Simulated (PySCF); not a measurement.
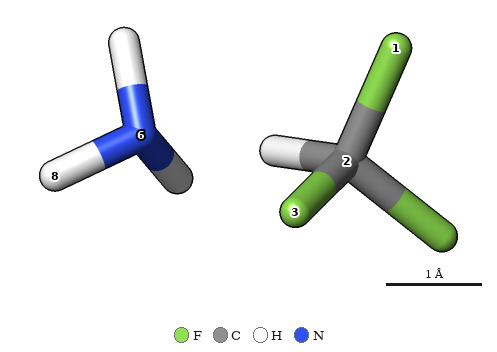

Fig. 1: The structure as given in the input (stick view, seen at a tilt; atoms are numbered from 1 in the order of the input). Bond lengths as drawn: C–F 1.34 Å, C–H 1.10 Å and H–N 1.02 Å.

**Run report: CH4F3N, interaction-energy calculation**

- system: CH4F3N, SMILES FC(F)F.N
- method: wB97M-D3(BJ)/def2-TZVPD interaction energy, counterpoise and uncorrected, gas phase (PySCF 2.14.0)

The geometry comes from this level: PBE0-D3(BJ)/def2-SVPD.

The input
```
{"job": {"kind": "inter", "xc": "wB97M-D3(BJ)", "basis": "def2-TZVPD", "pairs": false}, "charge": 0, "multiplicity": 1, "parts": [{"atoms": "0-4", "charge": 0, "multiplicity": 1}, {"atoms": "5-8", "charge": 0, "multiplicity": 1}]}
F     -0.072230    -0.717884     0.904669
C     -0.161510    -0.035771    -0.242245
F     -1.415446     0.414383    -0.357765
F      0.066267    -0.887197    -1.248662
H      0.559804     0.796820    -0.263411
N      2.106783     2.395744    -0.400871
H      2.784952     2.172285    -1.124174
H      1.719934     3.308028    -0.626546
H      2.621992     2.497234     0.469267
```

The first line tells a small driver script what to run in PySCF; the rest is the geometry in Å.

Machine: 1 CPU thread, shared host.

Launched with:
```bash
OMP_NUM_THREADS=1 python <driver script> task.json out
```

Log
```
part 1, own basis, geometry of the cluster
coarse grid: 23552 points
cycle   1  E = -338.2987155613  dE =  6.321e-01  |g| = 9.346e-01  |ddm| = 1.537e+00
cycle   2  E = -338.2936378729  dE =  5.078e-03  |g| = 1.063e+00  |ddm| = 9.077e-01
cycle   3  E = -338.4515980515  dE = -1.580e-01  |g| = 4.875e-02  |ddm| = 4.146e-01
cycle   4  E = -338.4519958427  dE = -3.978e-04  |g| = 1.685e-02  |ddm| = 4.129e-02
cycle   5  E = -338.4520534165  dE = -5.757e-05  |g| = 2.260e-03  |ddm| = 1.772e-02
cycle   6  E = -338.4520556176  dE = -2.201e-06  |g| = 4.609e-04  |ddm| = 4.919e-03
final grid: 51392 points
cycle   7  E = -338.4520119307  dE = -1.358e-07  |g| = 3.536e-04  |ddm| = 1.839e-03
cycle   8  E = -338.4520119419  dE = -1.117e-08  |g| = 3.512e-04  |ddm| = 3.944e-04
cycle   9  E = -338.4520119596  dE = -1.766e-08  |g| = 3.558e-05  |ddm| = 1.480e-04
cycle  10  E = -338.4520119602  dE = -6.108e-10  |g| = 1.639e-05  |ddm| = 6.079e-05
converged SCF energy = -338.4520119602

part 2, own basis, geometry of the cluster
coarse grid: 12536 points
cycle   1  E = -56.5694166078  dE = -1.305e-01  |g| = 3.021e-01  |ddm| = 1.088e+00
cycle   2  E = -56.5779681952  dE = -8.552e-03  |g| = 2.714e-01  |ddm| = 2.675e-01
cycle   3  E = -56.5918742275  dE = -1.391e-02  |g| = 2.129e-02  |ddm| = 1.115e-01
cycle   4  E = -56.5919801068  dE = -1.059e-04  |g| = 5.197e-03  |ddm| = 1.729e-02
cycle   5  E = -56.5919912444  dE = -1.114e-05  |g| = 7.310e-04  |ddm| = 8.711e-03
cycle   6  E = -56.5919916583  dE = -4.139e-07  |g| = 1.110e-04  |ddm| = 3.169e-03
final grid: 27112 points
cycle   7  E = -56.5919759524  dE = -1.555e-08  |g| = 6.596e-05  |ddm| = 8.101e-04
cycle   8  E = -56.5919759544  dE = -2.003e-09  |g| = 5.399e-05  |ddm| = 2.562e-04
cycle   9  E = -56.5919759551  dE = -6.957e-10  |g| = 1.215e-05  |ddm| = 5.202e-05
converged SCF energy = -56.5919759551

part 1, own basis, relaxed alone
coarse grid: 23552 points
cycle   1  E = -338.3018508052  dE =  6.599e-01  |g| = 9.279e-01  |ddm| = 1.542e+00
cycle   2  E = -338.2996272198  dE =  2.224e-03  |g| = 1.045e+00  |ddm| = 8.971e-01
cycle   3  E = -338.4515893637  dE = -1.520e-01  |g| = 4.846e-02  |ddm| = 4.078e-01
cycle   4  E = -338.4519805820  dE = -3.912e-04  |g| = 1.667e-02  |ddm| = 4.121e-02
cycle   5  E = -338.4520371357  dE = -5.655e-05  |g| = 2.219e-03  |ddm| = 1.782e-02
cycle   6  E = -338.4520392420  dE = -2.106e-06  |g| = 4.454e-04  |ddm| = 4.866e-03
final grid: 51392 points
cycle   7  E = -338.4520342253  dE = -1.353e-07  |g| = 3.308e-04  |ddm| = 2.203e-03
cycle   8  E = -338.4520342368  dE = -1.157e-08  |g| = 3.226e-04  |ddm| = 4.186e-04
cycle   9  E = -338.4520342519  dE = -1.502e-08  |g| = 3.506e-05  |ddm| = 1.401e-04
cycle  10  E = -338.4520342525  dE = -5.972e-10  |g| = 1.587e-05  |ddm| = 6.651e-05
converged SCF energy = -338.4520342525

part 2, own basis, relaxed alone
coarse grid: 12536 points
cycle   1  E = -56.5694038039  dE = -1.294e-01  |g| = 3.023e-01  |ddm| = 1.089e+00
cycle   2  E = -56.5779576151  dE = -8.554e-03  |g| = 2.716e-01  |ddm| = 2.675e-01
cycle   3  E = -56.5918791685  dE = -1.392e-02  |g| = 2.124e-02  |ddm| = 1.115e-01
cycle   4  E = -56.5919847608  dE = -1.056e-04  |g| = 5.194e-03  |ddm| = 1.727e-02
cycle   5  E = -56.5919958968  dE = -1.114e-05  |g| = 7.322e-04  |ddm| = 8.713e-03
cycle   6  E = -56.5919963119  dE = -4.151e-07  |g| = 1.111e-04  |ddm| = 3.175e-03
final grid: 27112 points
cycle   7  E = -56.5919842950  dE = -1.704e-08  |g| = 6.594e-05  |ddm| = 8.375e-04
cycle   8  E = -56.5919842972  dE = -2.161e-09  |g| = 5.359e-05  |ddm| = 2.699e-04
cycle   9  E = -56.5919842979  dE = -6.918e-10  |g| = 1.249e-05  |ddm| = 5.461e-05
converged SCF energy = -56.5919842979

cluster
final grid: 78504 points
cycle   1  E = -395.0496824303  dE = -3.628e-03  |g| = 2.090e-02  |ddm| = 1.020e+00
cycle   2  E = -395.0499077479  dE = -2.253e-04  |g| = 1.215e-02  |ddm| = 1.217e-01
cycle   3  E = -395.0499366682  dE = -2.892e-05  |g| = 5.614e-03  |ddm| = 1.828e-02
cycle   4  E = -395.0499455363  dE = -8.868e-06  |g| = 7.193e-04  |ddm| = 1.446e-02
cycle   5  E = -395.0499457368  dE = -2.005e-07  |g| = 2.849e-04  |ddm| = 2.918e-03
cycle   6  E = -395.0499457605  dE = -2.364e-08  |g| = 1.122e-04  |ddm| = 8.602e-04
cycle   7  E = -395.0499457656  dE = -5.104e-09  |g| = 1.565e-05  |ddm| = 5.266e-04
cycle   8  E = -395.0499457659  dE = -3.245e-10  |g| = 4.679e-06  |ddm| = 1.646e-04
converged SCF energy = -395.0499457659

part 1 in the basis of the cluster
final grid: 78504 points
cycle   1  E = -338.4520595605  dE = -4.850e-05  |g| = 1.088e-03  |ddm| = 5.242e-01
cycle   2  E = -338.4520600929  dE = -5.325e-07  |g| = 1.337e-04  |ddm| = 6.301e-02
cycle   3  E = -338.4520601030  dE = -1.003e-08  |g| = 1.042e-05  |ddm| = 9.289e-03
cycle   4  E = -338.4520601030  dE = -3.837e-11  |g| = 8.995e-06  |ddm| = 2.521e-04
converged SCF energy = -338.4520601030

part 2 in the basis of the cluster
final grid: 78504 points
cycle   1  E = -56.5922957026  dE = -3.232e-04  |g| = 4.170e-03  |ddm| = 1.170e+00
cycle   2  E = -56.5923102095  dE = -1.451e-05  |g| = 1.069e-03  |ddm| = 3.495e-01
cycle   3  E = -56.5923111693  dE = -9.599e-07  |g| = 7.650e-04  |ddm| = 9.558e-02
cycle   4  E = -56.5923112948  dE = -1.255e-07  |g| = 6.548e-05  |ddm| = 7.767e-03
cycle   5  E = -56.5923112997  dE = -4.943e-09  |g| = 9.332e-06  |ddm| = 1.576e-03
cycle   6  E = -56.5923112998  dE = -7.958e-11  |g| = 2.054e-06  |ddm| = 1.930e-04
converged SCF energy = -56.5923112998

Interaction energy (kcal/mol)
  counterpoise       -4.241
  uncorrected        -4.484
  dispersion part    -0.743
  deformation         0.021
  binding            -4.219

Decomposition of the uncorrected value (kcal/mol)
  electrostatic      -7.509
  Pauli               6.210
  orbital            -2.442
  dispersion         -0.743

Charge of each part in the cluster: -0.018 0.018
```

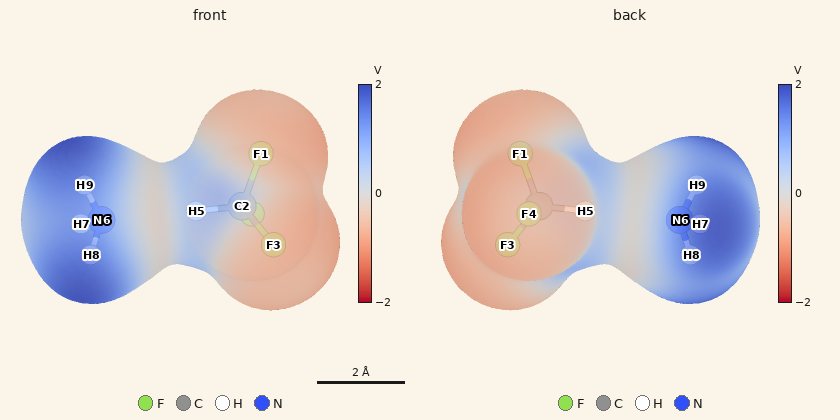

Fig. 2: The electrostatic potential painted on the density surface at 0.002 e/bohr³, seen at a tilt and from behind; red is negative and blue positive.

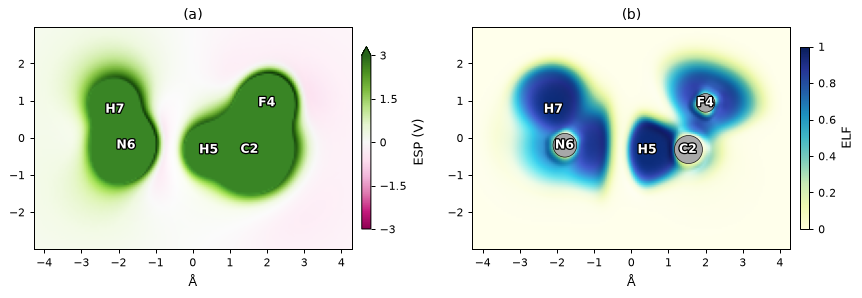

Fig. 3: (a) molecular electrostatic potential; (b) ELF on the plane of atoms F4, C2 and H5. Grey discs, where drawn, cover atomic cores. The section cuts through C, F, H and N sites.

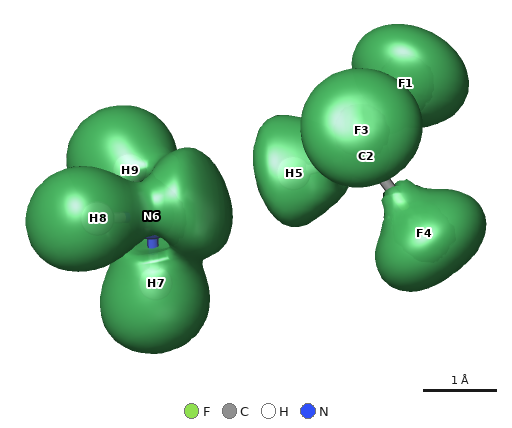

Fig. 4: Isosurface of the ELF at 0.75 (green), seen at a tilt. Core shells and regions of very low density are left out. Values along the shortest contacts: C–F (1.34 Å): the ELF peaks at about 0.85 between the atoms, which marks a polar covalent bond.

Key numbers

- outcome: converged
- total energy: −395.055601 hartree
- interaction energy, counterpoise-corrected: −4.24 kcal/mol
- HOMO: −10.89 eV
- LUMO: 0.71 eV
- dipole moment: 3.91 D
- wall time: 64 s
- peak memory: 0.67 GiB

Hardware used: one thread of Arm Neoverse V1. The machine was shared with other jobs.
